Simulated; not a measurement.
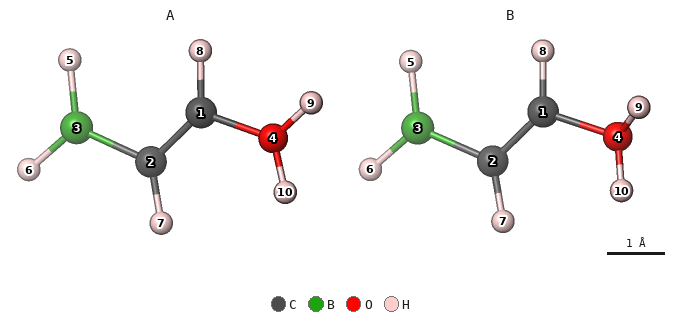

Two geometries of C₂H₆BO (charge +1), drawn at one scale. One is the start of a relaxation, the other its converged end. The picture is a ball-and-stick view, seen at a tilt.

Level of theory: RKS PBE0-D4/def2-TZVP. Settings: force threshold 0.005 eV/Å; at most 200 steps.

> Which of the two is the end point?

Structure B is the relaxed one. The atom that moves furthest after the best rigid fit is H9 (0.32 Å). By element the largest moves are H 0.32 Å, O 0.19 Å, C 0.07 Å, B 0.04 Å. Some distances before and after: B3–H5 1.211 → 1.190 Å, C1–C2 1.330 → 1.310 Å, C1–H8 1.100 → 1.081 Å, C2–H7 1.105 → 1.088 Å. Bond angles that change, for instance: C1–O4–H10 121.2° → 114.3°, C1–O4–H9 122.2° → 115.6°, H9–O4–H10 116.6° → 111.7°. After 16 accepted moves (17 points after the start) the energy has fallen by 2.26 kcal/mol. Largest force component: 0.84 eV/Å at the start, 0.0049 eV/Å at the end. The line search rejected the trial step at point 15 of the run, counted from 0. Cost: 57 s on 2 threads of Arm Neoverse V2, on a shared host.
